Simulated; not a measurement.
# C3H11AlO (SMILES C[Al-](C)(C)[OH2+]): the electronic atomisation energy, rung by rung

C3H11AlO has 16 atoms, charge 0, and is taken as a singlet. As SMILES, `C[Al-](C)(C)[OH2+]`. The coordinates come from a PBE0-D4/def2-TZVP relaxation. This is one conformer, not always the lowest.

Each level gives the electronic atomisation energy (eV). The values are calculated. Electronic energies at fixed atoms, without zero-point motion or spin-orbit coupling.

| level | kind | program | value (eV) | CPU time (all runs) |
| --- | --- | --- | --- | --- |
| SVWN5/6-31G* (spherical functions) | LDA | unnamed code | 66.73 | 8.9 s |
| r2SCAN/6-31G* (spherical functions) | meta-GGA | unnamed code | 59.14 | 29 s |
| B3LYP/6-31G* (spherical functions) | global hybrid | unnamed code | 58.76 | 18 s |
| CAM-B3LYP/6-31G* (spherical functions) | range-separated hybrid | unnamed code | 59.32 | 18 s |
| wB97M-V/6-31G* (spherical functions) | range-separated hybrid | unnamed code | 59.95 | 2.9 min |
| wB97X/6-31G* (spherical functions) | range-separated hybrid | unnamed code | 59.25 | 57 s |
| RPA@PBE/6-31G* (spherical functions) | RPA | unnamed code | 52.68 | 24 s |
| RPA@PBE0/6-31G* (spherical functions) | RPA | unnamed code | 53.22 | 25 s |

The values span 52.68 to 66.73 eV. CPU times are rough (shared hosts).

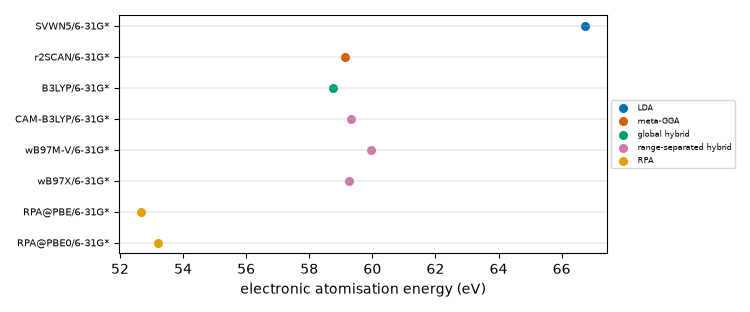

The values of the table, level by level.

Hardware for the timed run behind this: one thread of Arm Neoverse V1. The machine was shared, and the program was a development build.
